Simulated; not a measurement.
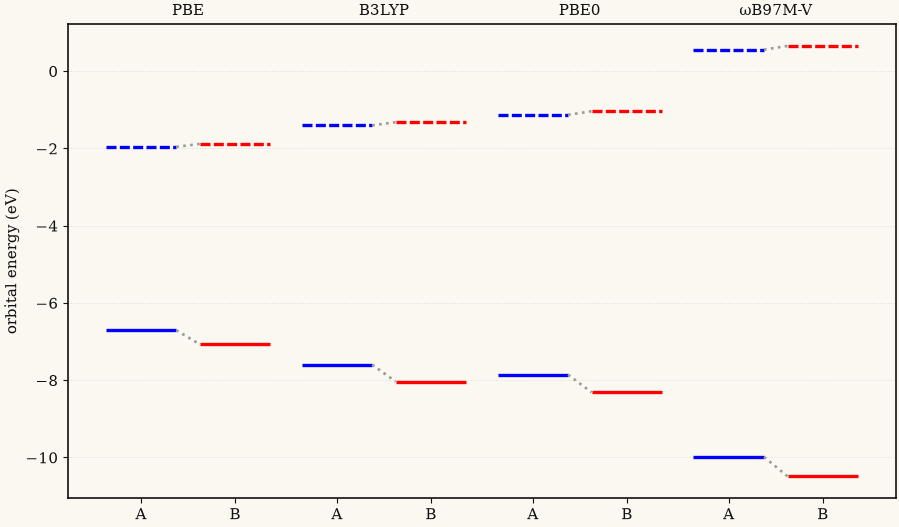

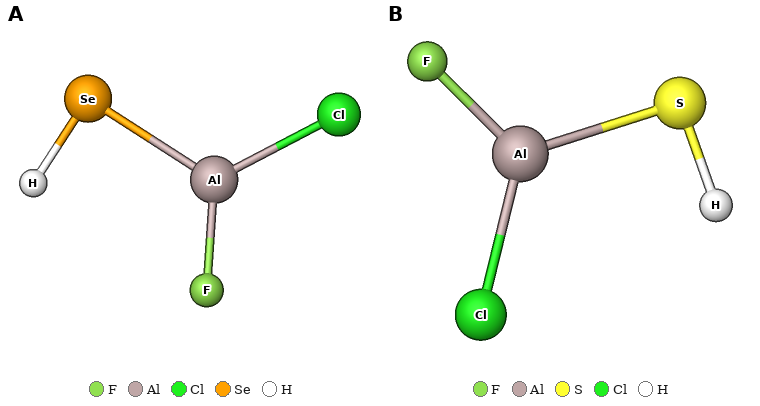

One change: A, AlHSeClF (SMILES [F][Al]([Cl])[SeH]), becomes B, AlHSClF (SMILES [F][Al]([SH])[Cl]). SeH on Al is replaced by SH. HOMO (solid) and LUMO (dashed) computed in def2-TZVPP at PBE0-D4/def2-TZVP geometries, both minima by their frequencies, gas phase. Empty levels above zero depend strongly on the basis.

### What does the change do to HOMO and LUMO?

PBE: the HOMO falls by 0.36 eV, the LUMO rises by 0.08 eV, and the separation goes from 4.75 to 5.19 eV. B3LYP: the HOMO falls by 0.44 eV, the LUMO rises by 0.08 eV, and the separation goes from 6.19 to 6.71 eV. PBE0: the HOMO falls by 0.45 eV, the LUMO rises by 0.09 eV, and the separation goes from 6.73 to 7.27 eV. ωB97M-V: the HOMO falls by 0.50 eV, the LUMO rises by 0.10 eV, and the separation goes from 10.54 to 11.14 eV.

### Do the functionals agree on the effect?

They agree on the direction for both levels; the HOMO shift lies between −0.50 and −0.36 eV and the LUMO shift between 0.08 and 0.10 eV, while the separations themselves differ by up to 6.0 eV between functionals.
